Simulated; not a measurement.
## Atomic calculation for Cu

System: the neutral copper atom in the configuration [Ar] 3d9 4s1 4p1.
Method: scalar-relativistic Kohn-Sham, PBE, spin-unpolarised, spherical densities, finite nucleus (the in-house radial solver).

### Input
```
Z 29
configuration [Ar] 3d9 4s1 4p1
relativity scalar-relativistic
functional pbe,pbe
spin unpolarised
nucleus finite rms 3.8823 fm
c 137.035999084
```

Energies in input and log are in hartree, lengths in bohr (the nuclear radius in fm).

### Output
```
1s      1   2.0000        -325.54051170
2s      1   2.0000         -39.33122595
2p      1   6.0000         -33.98274734
3s      1   2.0000          -4.48743474
3p      1   6.0000          -2.91887225
3d      1   9.0000          -0.42582281
4s      1   1.0000          -0.26246683
4p      1   1.0000          -0.07749945
Etot -1654.5915361623395
Ekin 1679.2175438430818
Encl -3976.9866462090513
Eh 710.4066974404379
Exc -67.22913123680787
err 1.020419988944928e-09
it 17
```

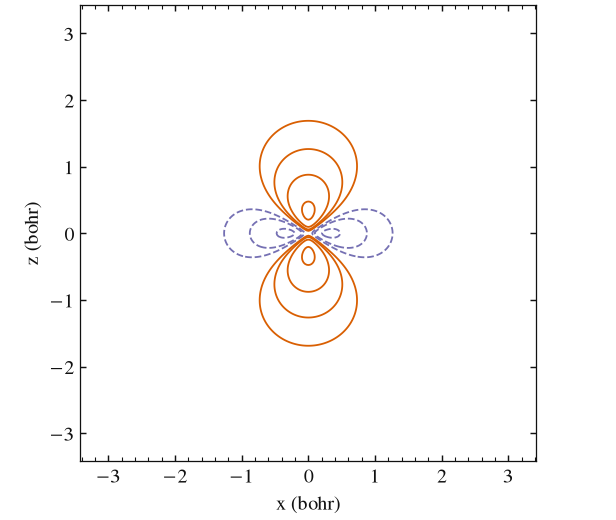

**Figure 1.** The 3d(z²) orbital. The radial function comes from the spherical calculation and is multiplied by a real spherical harmonic; the overall sign is chosen so that the largest lobe of P(r) is positive; at the scalar-relativistic level it is the large component. In the xz plane through the nucleus, contours of ψ are drawn, solid for positive and dashed for negative values, each about twice the one before. It has two nodal cones about z and no radial node. The maximum of P² lies at 0.597 bohr, ⟨r⟩ = 0.949 bohr, 90 % of the charge lies within 1.67 bohr, and the eigenvalue is −11.6 eV, with 9 electrons in the shell.

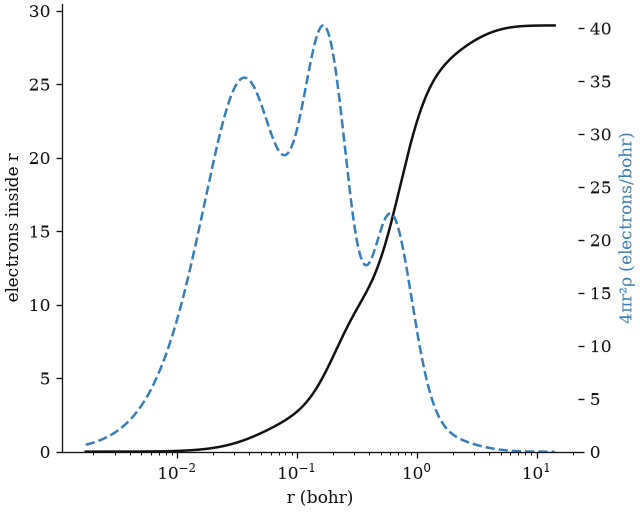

**Figure 2.** The number of electrons inside radius r (solid) and the radial density 4πr²ρ (dashed). The count levels off at 29 electrons. Half of them lie within 0.561 bohr, 90 % within 1.62 bohr and 99 % within 4.89 bohr. The radial density has minima at 0.0783 and 0.376 bohr, where the count stands at 2.1 and 10.8; these part the shells that the density resolves.

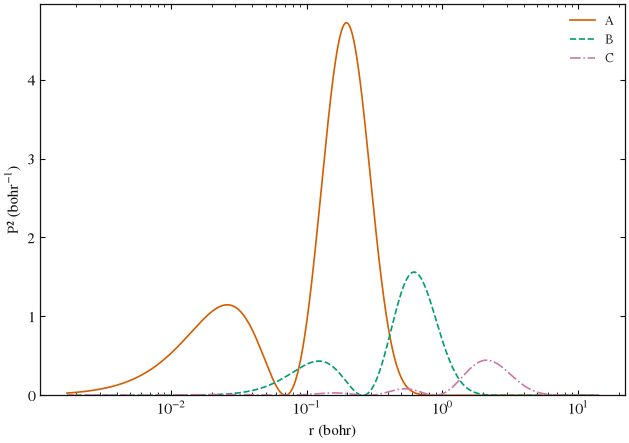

**Figure 3.** The radial probability densities P² of 3p, 2s and 4s. A is 2s; B is 3p; C is 4s. 2s: outer maximum at 0.197 bohr, ⟨r⟩ = 0.235 bohr, 1 node, eigenvalue −1070 eV; 3p: outer maximum at 0.618 bohr, ⟨r⟩ = 0.745 bohr, 1 node, eigenvalue −79.4 eV; 4s: outer maximum at 2.11 bohr, ⟨r⟩ = 2.64 bohr, 3 nodes, eigenvalue −7.14 eV.

### Key numbers

| quantity | value |
| --- | --- |
| outcome | converged |
| total energy | −1654.5915 hartree |
| kinetic energy | 1679.2175 hartree |
| electron–nucleus energy | −3976.9866 hartree |
| Hartree energy | 710.406697 hartree |
| exchange–correlation energy | −67.229131 hartree |
| radius at density 0.001 e/bohr³ | 4.51 bohr |
| SCF iterations | 17 |
| hardware | 1 CPU thread, shared host |

Timing: the run behind this took 0.15 s of wall time on one thread (processor not recorded).
